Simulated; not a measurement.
# Geometry relaxation of CH₈N₂Si₂ (part 1 of 2)

System: CH₈N₂Si₂, SMILES N=C[SiH2][SiH2]N.
Method: RKS PBE/6-31G.

It belongs to a series of runs on one base structure; here: end point B relaxed. Figures and captions count atoms from 1; the log counts them from 0 in places.

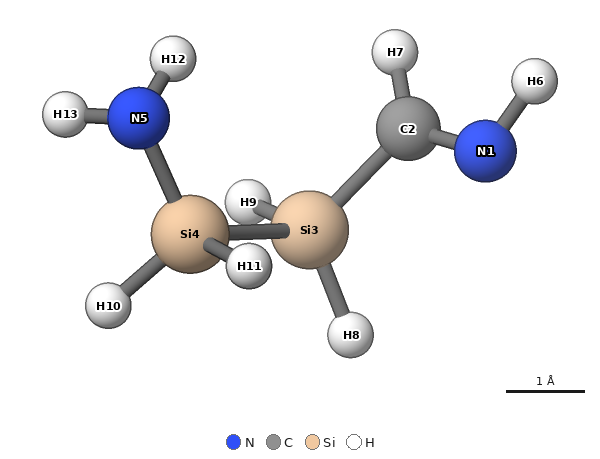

**Figure 1.** The structure as given in the input (ball-and-stick view, seen at a tilt; atoms are numbered from 1 in the order of the input). Bond lengths as drawn: C–H 1.11 Å, C–N 1.26 Å, C–Si 1.84 Å, H–N 0.99 to 1.10 Å, H–Si 1.42 to 1.56 Å, N–Si 1.69 Å and Si–Si 2.35 Å.

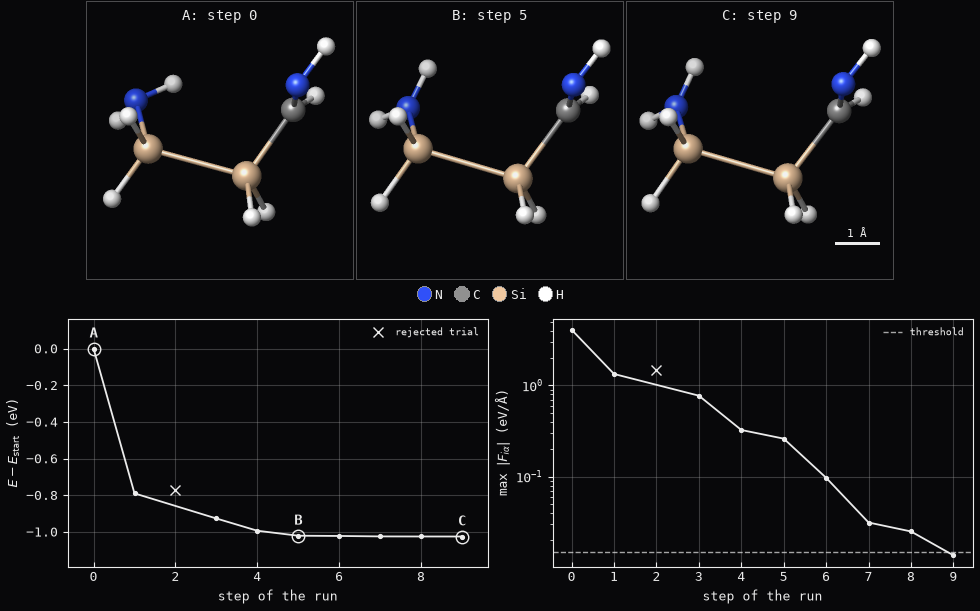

**Figure 2.** Frames of the relaxation (ball-and-stick view, seen at a tilt) above the curves, on which the letters mark them (the first geometry is step 0 here and step 1 in the log).

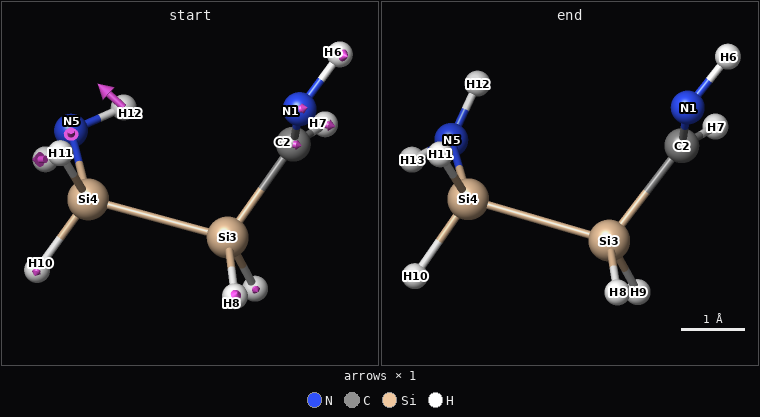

**Figure 3.** Before (left) and after (right) the relaxation, at one scale (ball-and-stick view, seen at a tilt). The pink arrows give the displacements, at true length. The energy falls by 1.026 eV in 9 geometry steps. Largest force component: 4.1 eV/Å at the start, 0.014 eV/Å at the end. The line search rejected the trial step at point 2 (counted from 0) and went back. H12 moves most after the best rigid fit: 0.57 Å. By element the largest moves are H 0.57 Å, N 0.28 Å, C 0.14 Å, Si 0.06 Å. Among the contacts that change: Si4–H10 1.418 → 1.517 Å, Si4–N5 1.685 → 1.781 Å, C2–Si3 1.842 → 1.929 Å, N1–H6 1.101 → 1.045 Å. Among the angles that change: Si4–N5–H13 109.8° → 121.4°, H12–N5–H13 103.4° → 114.9°, Si4–N5–H12 112.5° → 123.7°. (Atoms are counted from 1 in the order of the input.)

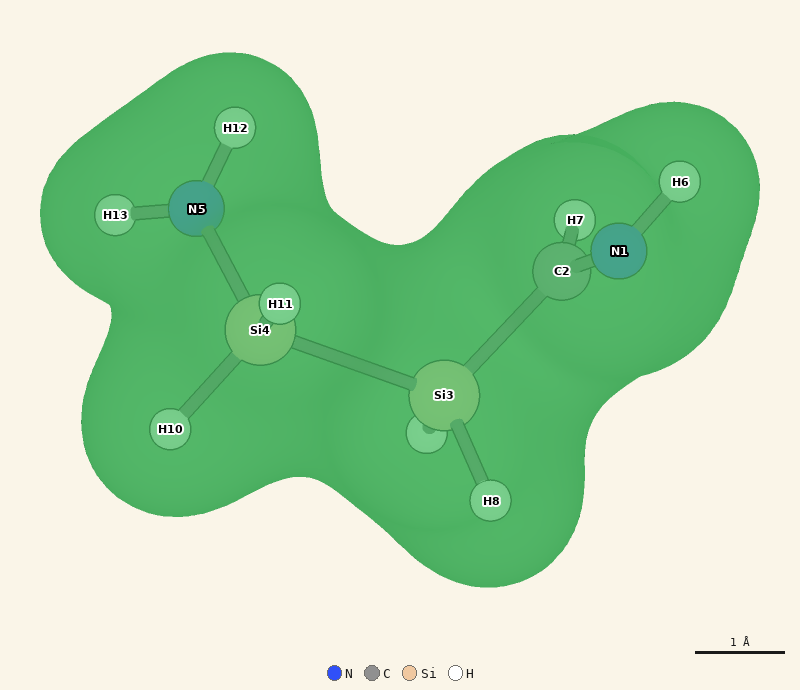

**Figure 4.** Isosurface of the total electron density at 0.05 e/Å³ (green), seen face on. At this value the surface is in one piece. On the grid the lowest density along these lines, outside the cores, is 2.3 e/Å³ (C–N, 1.30 Å), 0.68 e/Å³ (Si–N, 1.78 Å), 0.65 e/Å³ (C–Si, 1.93 Å) and 0.5 e/Å³ (Si–Si, 2.39 Å).

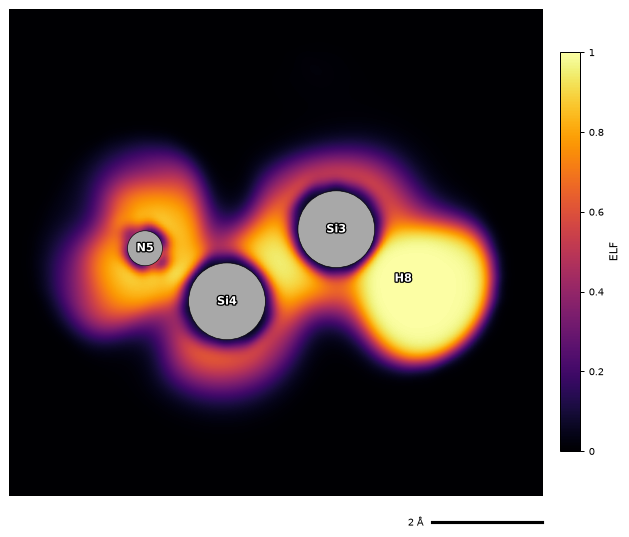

**Figure 5.** Electron localisation function on the plane of atoms Si4, Si3 and H8. Grey discs, where drawn, cover atomic cores. Si–Si (2.39 Å): the ELF peaks at about 0.95 between the atoms (a covalent bond). Si–H (1.51 Å): the ELF climbs to about 1 towards the hydrogen, as it does in any bond to H.

These pictures come from the run below.

### Input file
```yaml
crystal:
  periodic: [false, false, false]
  atoms:
    - { symbol: "N", position_ang: [-2.4762, -0.3854, 0.7411] }
    - { symbol: C, position_ang: [-1.4356, 0.0952, 1.2573] }
    - { symbol: Si, position_ang: [0.1403, -0.8379, 1.0639] }
    - { symbol: Si, position_ang: [1.1384, -0.3258, -0.9981] }
    - { symbol: "N", position_ang: [1.2983, 1.3193, -1.3258] }
    - { symbol: H, position_ang: [-3.3031, 0.3131, 0.9405] }
    - { symbol: H, position_ang: [-1.3828, 1.0378, 1.8409] }
    - { symbol: H, position_ang: [0.0337, -2.2966, 1.2247] }
    - { symbol: H, position_ang: [1.1252, -0.398, 2.1919] }
    - { symbol: H, position_ang: [2.4078, -0.9444, -1.1267] }
    - { symbol: H, position_ang: [0.2125, -0.8106, -2.0942] }
    - { symbol: H, position_ang: [0.82056, 1.89168, -0.65719] }
    - { symbol: H, position_ang: [2.24701, 1.59093, -1.22511] }
basis:
  gaussian: { orbitals: "6-31G" }
hamiltonian:
  xc: pbe
relax:
  f_tol: 0.015
  max_steps: 40
output:
  orbitals: {}
```

Command:
```bash
dft run input.yaml --threads 1 --pin off --max-ram 2048MiB --backend cpu --events-out ev --progress --plain --runs-dir out
```

### Log
```
The last accepted step is kept in [file] (removed where the run ends without a failure and the disk answers)
Engine: dft, x86_64-unknown-linux-gnu
Functional definition: PBE
  parameter kappa = 0.804
  parameter beta = 0.06672455060314922
  exchange = pbe_x(kappa = kappa, mu = beta*pi^2/3)
  correlation = pbe_c(beta = beta)
989 factors; integrals over basis functions are off by at most 1.9e-4 eV
mean field evaluation 1: about -19871.7339 eV, gradient 7.5e1 eV
mean field evaluation 2: about -19823.3187 eV, gradient 1.5e2 eV
mean field evaluation 4: about -19882.9114 eV, gradient 2.1e1 eV
mean field evaluation 8: about -19883.9214 eV, gradient 3.3e-1 eV
mean field evaluation 16: about -19883.9103 eV, gradient 2.5e-5 eV
mean field -19883.91026742 eV, -730.7202245291 hartree, gradient 2.5e-5 eV, S^2 0.000000; 0 other end points of the search recorded, 0 dependent functions left out
the calculation of the forces begins
reference -19883.91030527 eV, -730.7202259200 hartree; 28, 28 occupied and 41, 41 virtual orbitals, 989 factors
relax step   1: F+E_penalty+E_count = -19883.91026742 eV  Δ(F+E_penalty+E_count) = +0.000e0 eV  max|allowed force component| = 4.081e0 eV/Å  Δτ_max = 0.0000 Å  (26 SCF iters, accepted)
these checks for a lower state are left out or cut short: starts, cluster_reference, orbital_swaps, neighbouring_geometries, increment
989 factors; integrals over basis functions are off by at most 2.1e-4 eV
mean field -19884.70051573 eV, -730.7492656191 hartree, gradient 9.3e-6 eV, S^2 0.000000; 0 other end points of the search recorded, 0 dependent functions left out
the calculation of the forces begins
reference -19884.70055448 eV, -730.7492670428 hartree; 28, 28 occupied and 41, 41 virtual orbitals, 989 factors
relax step   2: F+E_penalty+E_count = -19884.70051573 eV  Δ(F+E_penalty+E_count) = -7.902e-1 eV  max|allowed force component| = 1.337e0 eV/Å  Δτ_max = 0.1974 Å  (28 SCF iters, accepted)
these checks for a lower state are left out or cut short: starts, cluster_reference, orbital_swaps, neighbouring_geometries, increment
989 factors; integrals over basis functions are off by at most 2.1e-4 eV
mean field -19884.68108077 eV, -730.7485513973 hartree, gradient 2.2e-5 eV, S^2 0.000000; 0 other end points of the search recorded, 0 dependent functions left out
the calculation of the forces begins
reference -19884.68112016 eV, -730.7485528451 hartree; 28, 28 occupied and 41, 41 virtual orbitals, 989 factors
relax step   3: F+E_penalty+E_count = -19884.68108077 eV  Δ(F+E_penalty+E_count) = +1.943e-2 eV  max|allowed force component| = 1.485e0 eV/Å  Δτ_max = 0.1941 Å  (29 SCF iters, rejected (line search))
these checks for a lower state are left out or cut short: starts, cluster_reference, orbital_swaps, neighbouring_geometries, increment
989 factors; integrals over basis functions are off by at most 2.1e-4 eV
mean field evaluation 32: about -19884.7160 eV, gradient 5.0e0 eV
mean field -19884.83754217 eV, -730.7543012478 hartree, gradient 1.7e-5 eV, S^2 0.000000; 0 other end points of the search recorded, 0 dependent functions left out
the calculation of the forces begins
reference -19884.83758125 eV, -730.7543026841 hartree; 28, 28 occupied and 41, 41 virtual orbitals, 989 factors
relax step   4: F+E_penalty+E_count = -19884.83754217 eV  Δ(F+E_penalty+E_count) = -1.370e-1 eV  max|allowed force component| = 7.728e-1 eV/Å  Δτ_max = 0.0945 Å  (27 SCF iters, accepted)
these checks for a lower state are left out or cut short: starts, cluster_reference, orbital_swaps, neighbouring_geometries, increment
989 factors; integrals over basis functions are off by at most 2.0e-4 eV
mean field -19884.90438261 eV, -730.7567575886 hartree, gradient 2.3e-5 eV, S^2 0.000000; 0 other end points of the search recorded, 0 dependent functions left out
the calculation of the forces begins
reference -19884.90442192 eV, -730.7567590331 hartree; 28, 28 occupied and 41, 41 virtual orbitals, 989 factors
relax step   5: F+E_penalty+E_count = -19884.90438261 eV  Δ(F+E_penalty+E_count) = -6.684e-2 eV  max|allowed force component| = 3.250e-1 eV/Å  Δτ_max = 0.1000 Å  (27 SCF iters, accepted)
these checks for a lower state are left out or cut short: starts, cluster_reference, orbital_swaps, neighbouring_geometries, increment
989 factors; integrals over basis functions are off by at most 2.0e-4 eV
mean field -19884.93163300 eV, -730.7577590219 hartree, gradient 1.9e-5 eV, S^2 0.000000; 0 other end points of the search recorded, 0 dependent functions left out
the calculation of the forces begins
reference -19884.93167240 eV, -730.7577604698 hartree; 28, 28 occupied and 41, 41 virtual orbitals, 989 factors
relax step   6: F+E_penalty+E_count = -19884.93163300 eV  Δ(F+E_penalty+E_count) = -2.725e-2 eV  max|allowed force component| = 2.612e-1 eV/Å  Δτ_max = 0.1500 Å  (27 SCF iters, accepted)
these checks for a lower state are left out or cut short: starts, cluster_reference, orbital_swaps, neighbouring_geometries, increment
989 factors; integrals over basis functions are off by at most 2.0e-4 eV
mean field -19884.93295791 eV, -730.7578077116 hartree, gradient 1.7e-5 eV, S^2 0.000000; 0 other end points of the search recorded, 0 dependent functions left out
the calculation of the forces begins
reference -19884.93299736 eV, -730.7578091612 hartree; 28, 28 occupied and 41, 41 virtual orbitals, 989 factors
relax step   7: F+E_penalty+E_count = -19884.93295791 eV  Δ(F+E_penalty+E_count) = -1.325e-3 eV  max|allowed force component| = 9.721e-2 eV/Å  Δτ_max = 0.1027 Å  (27 SCF iters, accepted)
these checks for a lower state are left out or cut short: starts, cluster_reference, orbital_swaps, neighbouring_geometries, increment
989 factors; integrals over basis functions are off by at most 2.0e-4 eV
mean field evaluation 64: about -19884.9354 eV, gradient 6.8e-5 eV
mean field -19884.93540351 eV, -730.7578975858 hartree, gradient 6.8e-5 eV, S^2 0.000000; 0 other end points of the search recorded, 0 dependent functions left out
the calculation of the forces begins
reference -19884.93544300 eV, -730.7578990367 hartree; 28, 28 occupied and 41, 41 virtual orbitals, 989 factors
relax step   8: F+E_penalty+E_count = -19884.93540351 eV  Δ(F+E_penalty+E_count) = -2.446e-3 eV  max|allowed force component| = 3.143e-2 eV/Å  Δτ_max = 0.0361 Å  (25 SCF iters, accepted)
these checks for a lower state are left out or cut short: starts, cluster_reference, orbital_swaps, neighbouring_geometries, increment
989 factors; integrals over basis functions are off by at most 2.0e-4 eV
mean field -19884.93578278 eV, -730.7579115238 hartree, gradient 2.5e-5 eV, S^2 0.000000; 0 other end points of the search recorded, 0 dependent functions left out
the calculation of the forces begins
reference -19884.93582229 eV, -730.7579129754 hartree; 28, 28 occupied and 41, 41 virtual orbitals, 989 factors
relax step   9: F+E_penalty+E_count = -19884.93578278 eV  Δ(F+E_penalty+E_count) = -3.793e-4 eV  max|allowed force component| = 2.508e-2 eV/Å  Δτ_max = 0.0192 Å  (22 SCF iters, accepted)
these checks for a lower state are left out or cut short: starts, cluster_reference, orbital_swaps, neighbouring_geometries, increment
989 factors; integrals over basis functions are off by at most 2.0e-4 eV
mean field -19884.93592495 eV, -730.7579167481 hartree, gradient 2.1e-5 eV, S^2 0.000000; 0 other end points of the search recorded, 0 dependent functions left out
the calculation of the forces begins
reference -19884.93596446 eV, -730.7579182003 hartree; 28, 28 occupied and 41, 41 virtual orbitals, 989 factors
```

Run time: the PBE/6-31G relaxation behind this (13 atoms in its input) needed 1.8 min on one thread of Intel Xeon at 2.5 GHz (Skylake/Cascade Lake), with a peak memory of 0.16 GiB. The host was shared with other jobs. The program was a development build.
